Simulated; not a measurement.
## Electronic structure of CH₆O₂Si in real space

Input

```
crystal:
  periodic: [false, false, false]
  atoms:
    - {symbol: Si, position_ang: [-0.467707, -0.126949, -0.538957]}
    - {symbol: O, position_ang: [1.365844, 0.589435, -0.726611]}
    - {symbol: O, position_ang: [-0.213798, -1.252677, -1.555597]}
    - {symbol: H, position_ang: [1.512195, -0.118595, -1.395716]}
    - {symbol: H, position_ang: [-1.187020, 1.129742, -0.917415]}
    - {symbol: C, position_ang: [-0.581577, -0.373516, 1.294101]}
    - {symbol: H, position_ang: [1.427937, 1.441693, -1.176480]}
    - {symbol: H, position_ang: [-0.393189, 0.557800, 1.834599]}
    - {symbol: H, position_ang: [0.126052, -1.134313, 1.628900]}
    - {symbol: H, position_ang: [-1.588737, -0.712621, 1.553178]}
basis:
  gaussian: {orbitals: def2-TZVPP}
hamiltonian: {xc: pbe0, dispersion: d4}
output: {orbitals: {seedname: orbitals}}
```

Launched as:

```sh
dft run in.yaml --threads 4 --pin off --events-out ev --progress --plain --max-ram 9574MiB
```

The product side of a reaction path; geometry: PBE0-D4/def2-TZVP.

All numbers below come from RKS PBE0-D4/def2-TZVPP.

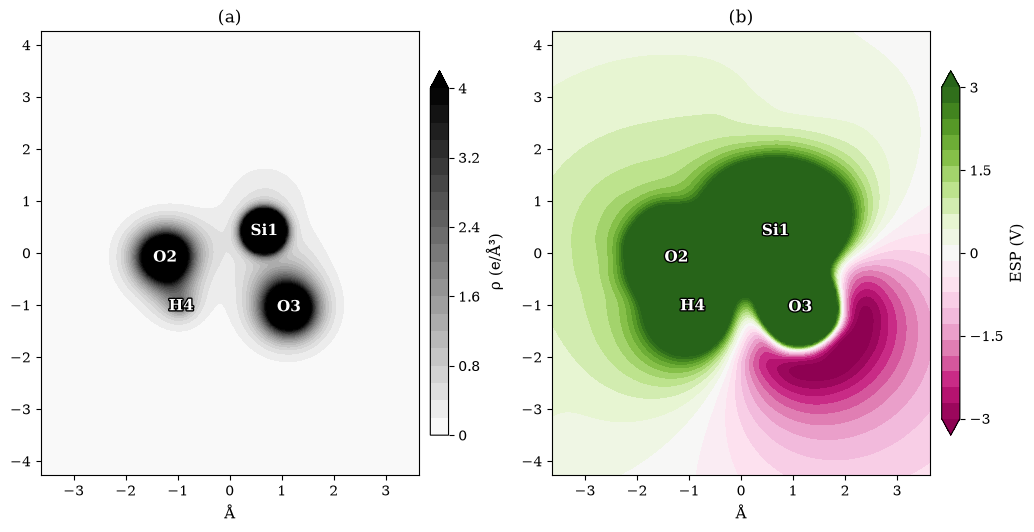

Figure 1. (a) total electron density; (b) electrostatic potential on the plane of atoms O2, Si1 and O3.

### Read the bonding off the picture.

The section cuts through Si, O and H sites. Si–O (1.54 Å): ρ is about 1.5 e/Å³ halfway. O–H (0.99 Å): ρ at the midpoint is about 3.8 e/Å³. In this plane, outside the dense part of the molecule, the potential is most negative (−3.4 V) near O3.

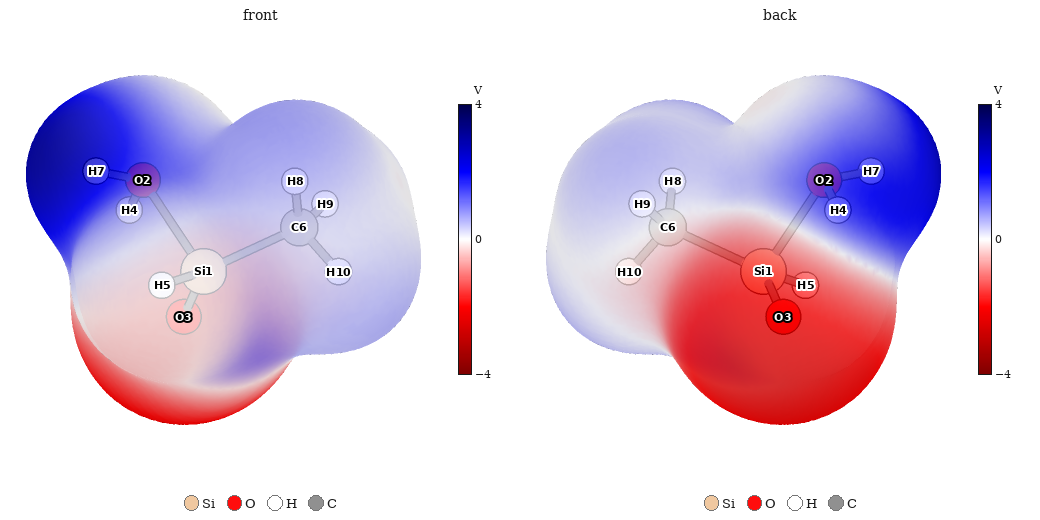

Figure 2. The molecular electrostatic potential painted on the density surface at 0.001 e/bohr³, seen from the front and from behind; the colour scale runs from red (negative) to blue (positive).

### Where is the surface potential most negative and most positive?

The most negative region (about −2.5 V, or −58 kcal/mol for a unit charge) lies over O3, the most positive (about +3.1 V, or +71 kcal/mol for a unit charge) over H7. O3 is a likely acceptor of a hydrogen bond.

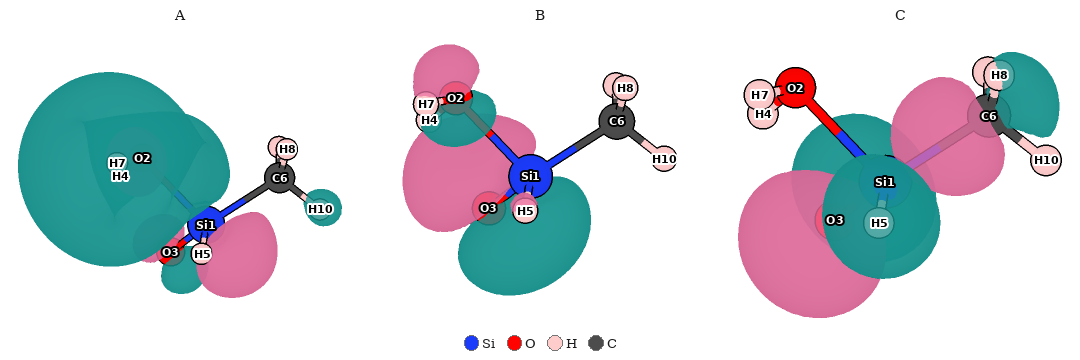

Figure 3. Three frontier orbitals at ±0.08 Å⁻³ᐟ² (teal and pink are the two phases), in no order.

### Which picture is the HOMO−1, the HOMO and the LUMO?

B is the HOMO−1 (−7.51 eV). It lies mainly on O3 (about 75 %) and O2 (about 5 %); largely a lone pair of O3. C is the HOMO (−7.04 eV). Its weight (Hirshfeld) is mainly on O3 (about 70 %), C6 (about 5 %) and H5 (about 5 %); largely a lone pair of O3. A is the LUMO (−0.21 eV). Its weight (Hirshfeld) is mainly on H7 (about 45 %), O2 (about 20 %), Si1 (about 15 %) and H4 (about 10 %).

### What is the HOMO–LUMO gap?

6.83 eV between the orbital energies.

The PBE0-D4/def2-TZVPP run behind this (10 atoms in its input) needed 2.2 s on 4 threads of Intel Xeon at 2.7 GHz. The host was shared with other jobs. The program was a development build.
